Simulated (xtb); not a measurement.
**C2H3CuFN (SMILES CC#[N+][Cu-][F]) at GFN2-xTB**

Aim: the vertical ionisation energy of C2H3CuFN at GFN2-xTB, from 2 runs. 

Program for the calculation: xtb 6.7.1.

19 further runs of the same task are left out: 19 set aside as unsound or not needed.

### Step 1. The molecule

C2H3CuFN: 8 atoms, total charge 0, spin state singlet. As SMILES, `CC#[N+][Cu-][F]`. Geometry: a GFN2-xTB relaxation, a rough one for these elements and not checked as a minimum.

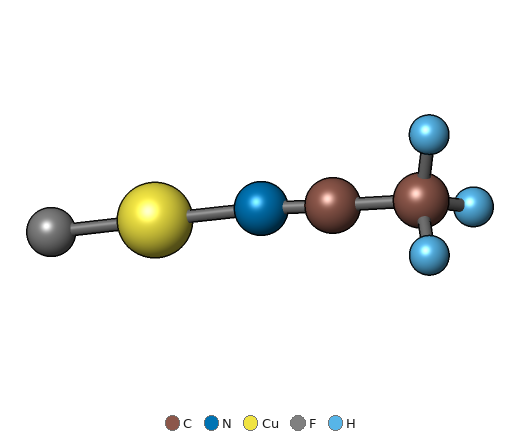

The structure, seen from a chosen angle (carbon brown, nitrogen blue, copper yellow, fluorine grey, hydrogen blue).

### Step 2. Energy and forces at GFN2-xTB

Contents of in.coord:

```
$coord angs
     0.6065300    -1.1628000     0.9924000  C
     0.0976700    -0.1564500     0.1195100  C
    -0.2999100     0.6561500    -0.5977600  N
    -0.9755800     1.8715700    -1.5969000  Cu
    -1.6426600     3.0592800    -2.5685600  F
     0.1952300    -1.0258900     1.9925000  H
     0.3249400    -2.1480900     0.6201400  H
     1.6937800    -1.0937700     1.0386700  H
$end
```

Command:

```bash
xtb in.coord --grad --gfn 2 -c 0 | tee xtb.out
```

What it wrote (excerpt; [...] marks lines left out):

```text
* xtb version 6.7.1
[...]
          :  # basis functions                  29          :
[...]
          :  # electrons                        34          :
[...]
          :  Hamiltonian                  GFN2-xTB          :
[...]
          :  net charge                          0          :
          :  unpaired electrons                  0          :
[...]
   *** convergence criteria satisfied after 13 iterations ***
[...]
         ::                     SUMMARY                     ::
         :::::::::::::::::::::::::::::::::::::::::::::::::::::
         :: total energy             -17.383555668899 Eh    ::
         :: gradient norm              0.000788416473 Eh/a0 ::
         :: HOMO-LUMO gap              2.415579436070 eV    ::
         ::.................................................::
         :: SCC energy               -17.568190455609 Eh    ::
         :: -> isotropic ES            0.054615379019 Eh    ::
         :: -> anisotropic ES         -0.001355606111 Eh    ::
         :: -> anisotropic XC          0.013031483318 Eh    ::
         :: -> dispersion             -0.003389494924 Eh    ::
         :: repulsion energy           0.184634786710 Eh    ::
         :: add. restraining           0.000000000000 Eh    ::
         :: total charge               0.000000000000 e     ::
         :::::::::::::::::::::::::::::::::::::::::::::::::::::
[...]
        17        2.0000           -0.3473409              -9.4516 (HOMO)
        18                         -0.2585700              -7.0360 (LUMO)
[...]
     #   Z          covCN         q      C6AA      α(0)
     1   6 C        3.753    -0.109    22.650     6.787
     2   6 C        1.899     0.120    28.165     8.571
     3   7 N        1.730    -0.123    24.380     7.305
     4  29 Cu       1.530     0.248   145.370    27.454
     5   9 F        0.702    -0.446    14.133     4.439
     6   1 H        0.925     0.104     1.752     2.070
     7   1 H        0.924     0.104     1.752     2.070
     8   1 H        0.924     0.104     1.752     2.070
[...]
     #   Z sym  total        # sym  WBO       # sym  WBO       # sym  WBO
 ---------------------------------------------------------------------------
     1   6 C    3.985 --     2 C    1.101     6 H    0.941     7 H    0.940
                             8 H    0.940
     2   6 C    3.951 --     3 N    2.543     1 C    1.101     4 Cu   0.252
     3   7 N    3.532 --     2 C    2.543     4 Cu   0.841
     4  29 Cu   2.000 --     5 F    0.866     3 N    0.841     2 C    0.252
     5   9 F    0.907 --     4 Cu   0.866
     6   1 H    0.988 --     1 C    0.941
     7   1 H    0.988 --     1 C    0.940
     8   1 H    0.988 --     1 C    0.940
 ---------------------------------------------------------------------------
[...]
molecular dipole:
                 x           y           z       tot (Debye)
 q only:        1.328      -2.486       2.093
   full:        1.388      -2.615       2.210       9.392
molecular quadrupole (traceless):
[...]
          | TOTAL ENERGY              -17.383555668899 Eh   |
          | GRADIENT NORM               0.000788416473 Eh/α |
          | HOMO-LUMO GAP               2.415579436070 eV   |
           -------------------------------------------------
[...]
```

Standard error:

```text
normal termination of xtb
```

It took 0.047 s on 1 thread of Intel Xeon Platinum 8259CL at 2.50GHz (Skylake/Cascade Lake), shared host.

### Step 3. The doublet cation

Contents of geom.xyz:

```xyz
8
start
C      0.60653000    -1.16280000     0.99240000
C      0.09767000    -0.15645000     0.11951000
N     -0.29991000     0.65615000    -0.59776000
Cu    -0.97558000     1.87157000    -1.59690000
F     -1.64266000     3.05928000    -2.56856000
H      0.19523000    -1.02589000     1.99250000
H      0.32494000    -2.14809000     0.62014000
H      1.69378000    -1.09377000     1.03867000
```

Command:

```bash
xtb geom.xyz --gfn 2 --grad --chrg 1 -u 1 > out.txt 2> xtb.err
```

What it wrote (excerpt; [...] marks lines left out):

```text
* xtb version 6.7.1
[...]
          :  # basis functions                  29          :
[...]
          :  # electrons                        33          :
[...]
          :  Hamiltonian                  GFN2-xTB          :
[...]
          :  net charge                          1          :
          :  unpaired electrons                  1          :
[...]
   *** convergence criteria satisfied after 15 iterations ***
[...]
         ::                     SUMMARY                     ::
         :::::::::::::::::::::::::::::::::::::::::::::::::::::
         :: total energy             -16.890448331681 Eh    ::
         :: gradient norm              0.061161939059 Eh/a0 ::
         :: HOMO-LUMO gap              4.449449374998 eV    ::
         ::.................................................::
         :: SCC energy               -17.075083118391 Eh    ::
         :: -> isotropic ES            0.170234724472 Eh    ::
         :: -> anisotropic ES         -0.013183979607 Eh    ::
         :: -> anisotropic XC         -0.002401032154 Eh    ::
         :: -> dispersion             -0.003068033690 Eh    ::
         :: repulsion energy           0.184634786710 Eh    ::
         :: add. restraining           0.000000000000 Eh    ::
         :: total charge               1.000000000000 e     ::
         :::::::::::::::::::::::::::::::::::::::::::::::::::::
[...]
        17        1.0010           -0.6349387             -17.2776 (HOMO)
        18                         -0.4714245             -12.8281 (LUMO)
[...]
     #   Z          covCN         q      C6AA      α(0)
     1   6 C        3.753    -0.133    23.113     6.855
     2   6 C        1.899     0.206    26.258     8.276
     3   7 N        1.730    -0.088    23.644     7.194
     4  29 Cu       1.530     0.718   138.131    26.762
     5   9 F        0.702    -0.247    11.740     4.046
     6   1 H        0.925     0.181     1.199     1.713
     7   1 H        0.924     0.181     1.198     1.711
     8   1 H        0.924     0.182     1.196     1.710
[...]
          | TOTAL ENERGY              -16.890448331681 Eh   |
          | GRADIENT NORM               0.061161939059 Eh/α |
          | HOMO-LUMO GAP               4.449449374998 eV   |
           -------------------------------------------------
[...]
```

Standard error:

```text
normal termination of xtb
```

Wall time 0.051 s (1 thread of Intel Xeon Platinum 8259CL at 2.50GHz (Skylake/Cascade Lake), shared host).

### Step 4. What came out

Level: GFN2-xTB.

| quantity | value |
| --- | --- |
| singlet C2H3CuFN: total energy | -17.38356 Eh |
| singlet C2H3CuFN: dipole moment | 9.39 D |
| singlet C2H3CuFN: HOMO energy | -9.45 eV |
| singlet C2H3CuFN: LUMO energy | -7.04 eV |
| singlet C2H3CuFN: HOMO–LUMO gap | 2.42 eV |
| singlet C2H3CuFN: dispersion energy | -8.90 kJ/mol |
| singlet C2H3CuFN: largest force on an atom | 0.025 eV/Å |
| singlet C2H3CuFN: mean polarisability (D4 model) | 60.8 bohr³ |
| doublet cation: total energy | -16.89045 Eh |
| doublet cation: HOMO energy (partly filled) | -17.28 eV |
| doublet cation: LUMO energy | -12.83 eV |
| doublet cation: dispersion energy | -8.06 kJ/mol |
| doublet cation: largest force on an atom | 1.877 eV/Å |
| doublet cation: mean polarisability (D4 model) | 58.3 bohr³ |
| vertical ionisation energy (to the doublet cation) | 13.418 eV |

What this shows: The vertical ionisation energy comes to 13.42 eV (309 kcal/mol). xTB total energies overstate such differences by several eV unless an empirical shift is taken off; none is applied here. Mulliken charges (singlet C2H3CuFN) run from -0.45 on F5 to +0.25 on Cu4. Mulliken charges (doublet cation) run from -0.25 on F5 to +0.72 on Cu4.
